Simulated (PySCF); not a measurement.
**C$_{3}$H$_{4}$GeO (SMILES C#[C][GeH2][CH]=O): density, localisation and related maps**

| atom | x (Å) | y (Å) | z (Å) |
| --- | --- | --- | --- |
| C | 2.4843 | -0.4424 | 0.1639 |
| C | 1.3956 | 0.0649 | -0.0291 |
| Ge | -0.3473 | 0.7748 | -0.2884 |
| C | -1.6812 | -0.6351 | 0.2136 |
| O | -2.8372 | -0.5297 | -0.0891 |
| H | 3.4519 | -0.8820 | 0.3312 |
| H | -0.5438 | 1.9928 | 0.6266 |
| H | -0.5546 | 1.1637 | -1.7570 |
| H | -1.3097 | -1.5239 | 0.7945 |

Geometry: PBE0-D3(BJ)/def2-SVP.

The calculation used PySCF, CAM-B3LYP/def2-SVPD, SCF density, gas phase.

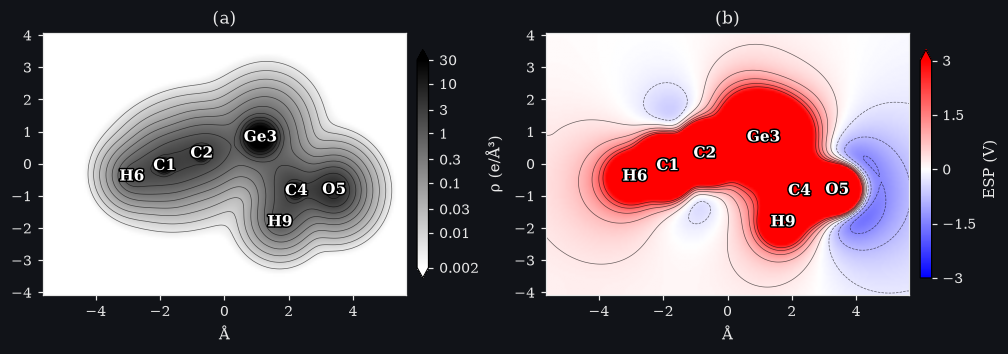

Figure 1. (a) total electron density; (b) molecular electrostatic potential on the plane of atoms C2, Ge3 and C4.

**What does the map show?**

The section cuts through C, Ge, O and H sites. C–O (1.20 Å): the density is about 3.4 e/Å³ at the midpoint. C–C (1.22 Å): the density is about 2.7 e/Å³ at the midpoint. C–Ge (1.90 Å): ρ is about 0.91 e/Å³ halfway. C–H (1.08 Å): the density is about 2 e/Å³ at the midpoint. C–Ge (2.00 Å): the density is about 0.85 e/Å³ at the midpoint. In this plane, outside the dense part of the molecule, the potential is most negative (−1.6 V) near O5.

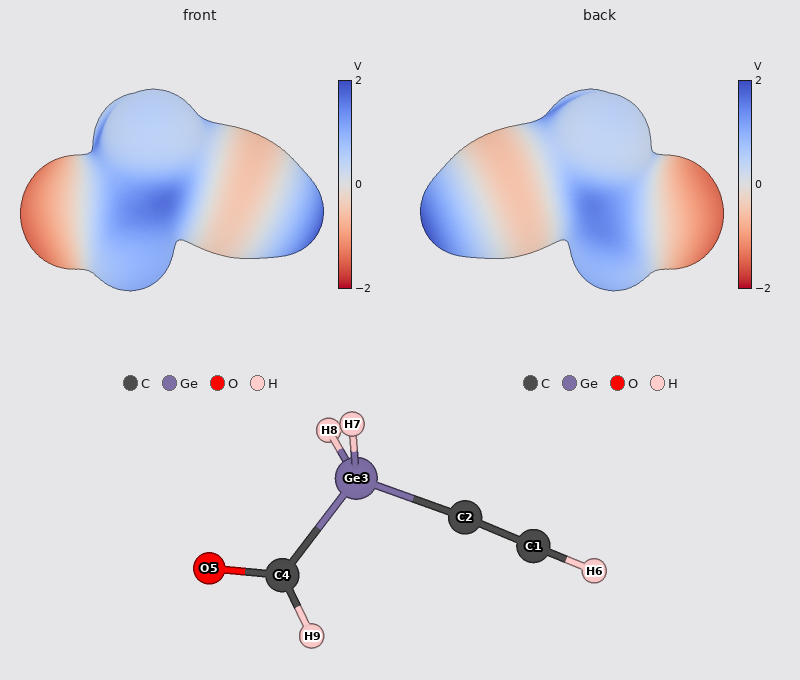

Figure 2. The molecular electrostatic potential painted on the density surface at 0.002 e/bohr³, seen from the front and from behind; the colour scale runs from red (negative) to blue (positive). The bare structure is drawn below in the same view.

**Which sites attract a positive test charge, and which a negative one?**

A positive charge is drawn to the negative regions and a negative charge to the positive ones. The most negative region (about −1.4 V) lies over O5, the most positive (about +1.8 V) over H6. O5 is a likely acceptor of a hydrogen bond.

Cost: the TDDFT CAM-B3LYP/def2-SVPD run behind this (9 atoms in its input) took 61 s of wall time on one thread of Arm Neoverse V1, with a peak memory of 0.77 GiB. The host was shared with other jobs.
